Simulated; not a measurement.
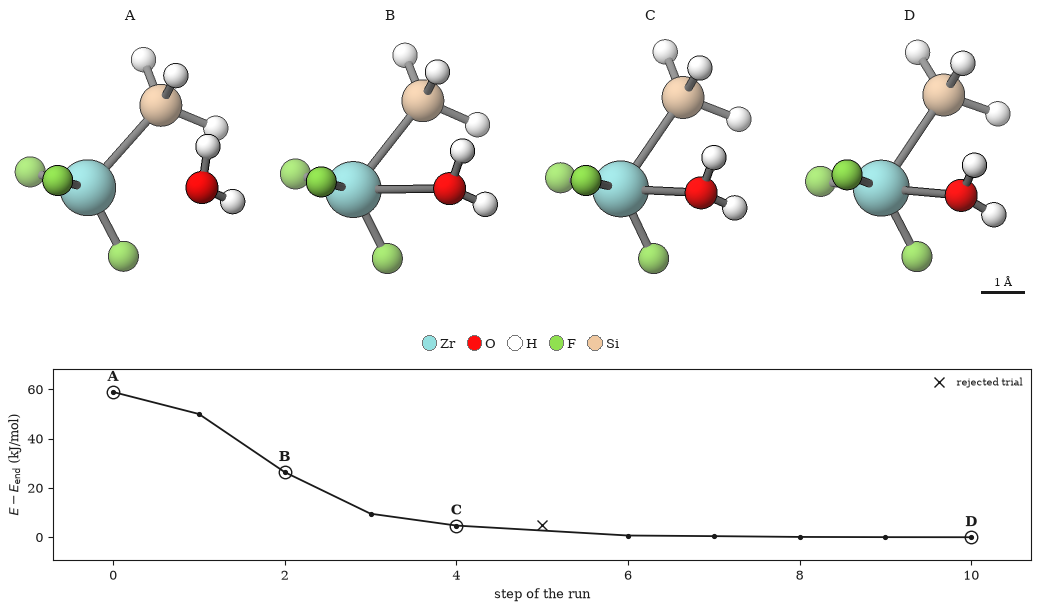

Frames of a relaxation of ZrSiH₅OF₃, marked on the history of the run. The picture is a ball-and-stick view, seen at a tilt.

The run was meant to prepare an end point of a later path (reaction) calculation, from a guessed geometry; whether the relaxed structure still is that end point isn't judged here.

The calculation used an electronic-structure code, RKS PBE0-D4/def2-SVP. Settings: no spin polarisation; force threshold 0.03 eV/Å; at most 50 steps.

What happens along the run?

The atom that moves furthest after the best rigid fit is an H atom (0.64 Å). Largest moves by element: H 0.64 Å, O 0.57 Å, F 0.40 Å, Zr 0.38 Å, Si 0.30 Å. Some distances before and after: O–Zr 3.253 → 2.348 Å, H–Zr 3.678 → 2.929 Å, H–Zr 3.515 → 2.993 Å, Si–Zr 2.644 → 2.768 Å. New bonds form, among them: O–Zr (3.25 → 2.35 Å). Among the angles between lasting bonds that change: F–Zr–F 118.9° → 126.0°, F–Zr–F 108.8° → 102.7°, F–Zr–F 108.7° → 103.7°. Over 9 accepted moves (10 points after the start) the energy falls by 58.9 kJ/mol. Largest force component: 0.85 eV/Å at the start, 0.02 eV/Å at the end. The line search rejected the trial step at point 5 of the run, counted from 0. From step 0 to 2: the O atom moves most (0.38 Å), energy −32.5 kJ/mol. From step 2 to 4: an H atom moves most (0.30 Å), energy −21.7 kJ/mol. From step 4 to 10: an H atom moves most (0.26 Å), energy −4.74 kJ/mol.

| step | E − E(0), kJ/mol | largest force component, eV/Å | note |
| --- | --- | --- | --- |
| 0 | 0.00 | 0.8497 |  |
| 1 | -8.93 | 1.0729 |  |
| 2 | -32.53 | 1.2511 |  |
| 3 | -49.39 | 0.9734 |  |
| 4 | -54.20 | 1.1255 |  |
| 5 | -54.00 | 0.2813 | rejected |
| 6 | -58.24 | 0.1262 |  |
| 7 | -58.50 | 0.1922 |  |
| 8 | -58.82 | 0.0540 |  |
| 9 | -58.91 | 0.0314 |  |
| 10 | -58.94 | 0.0197 |  |

Run time: the PBE0-D4/def2-SVP relaxation behind this (11 atoms in its input) took 29 s (wall time) on 4 threads of AMD EPYC 7R43 (Zen 3), with a peak memory of 0.34 GiB. The command was `dft run input.yaml --threads 4 --pin off --max-ram 5120MiB --backend cpu --events-out ev --progress --plain --runs-dir out`. The host was shared, so the time is rough. The program was a development build.
